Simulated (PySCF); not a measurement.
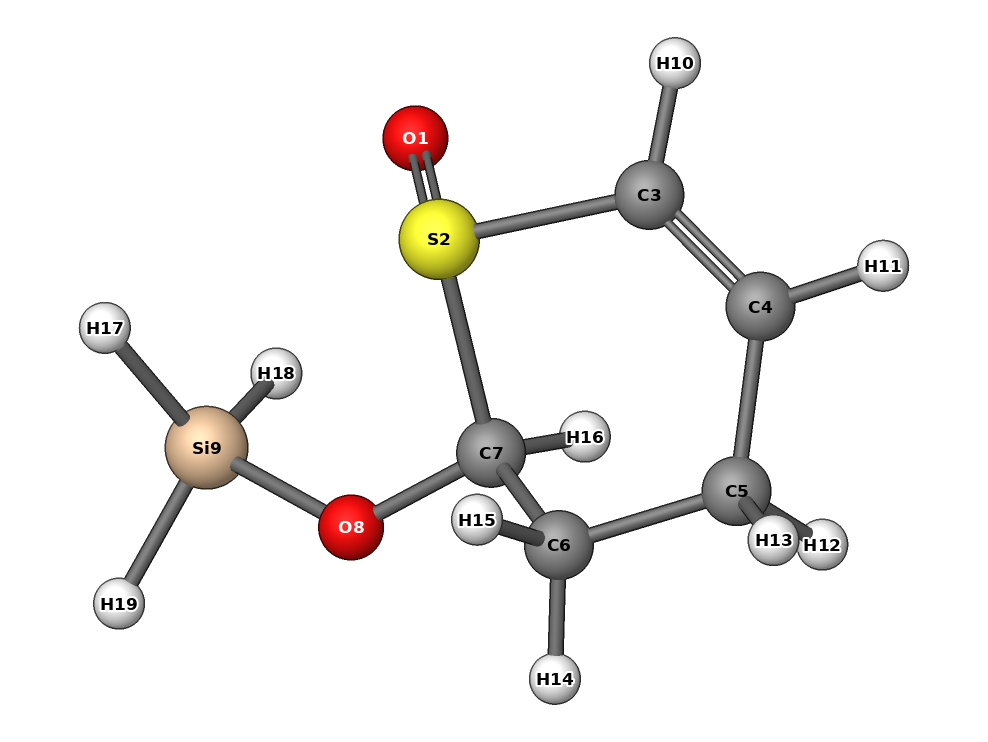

The questions are on Hirshfeld charges. Computed geometry: GFN2-xTB optimisation. No frequency run is at hand to confirm it as a minimum. Properties computed with PBE0/pcSseg-1, gas phase (PySCF 2.14.0).

Question: Which atom carries the highest charge (most positive or least negative)?

Answer: Si9 (0.36 e).

Question: And the lowest?

Answer: O1 (−0.35 e).

List the Hirshfeld charges.

```
atom  value (e)
  O1      −0.35
  S2       0.32
  C3      −0.08
  C4      −0.03
  C5      −0.06
  C6      −0.08
  C7       0.04
  O8      −0.21
 Si9       0.36
 H10       0.06
 H11       0.06
 H12       0.05
 H13       0.05
 H14       0.05
 H15       0.04
 H16       0.04
 H17      −0.08
 H18      −0.08
 H19      −0.09
```

The geometry is semi-empirical. Around Si such bond lengths and angles can be off by a tenth of an ångström or more and by several degrees, and values that hang on the shape move with them.

Cost: the PBE0/pcSseg-1 NMR shielding run behind this (19 atoms in its input) took 64 s on one thread (processor not recorded).
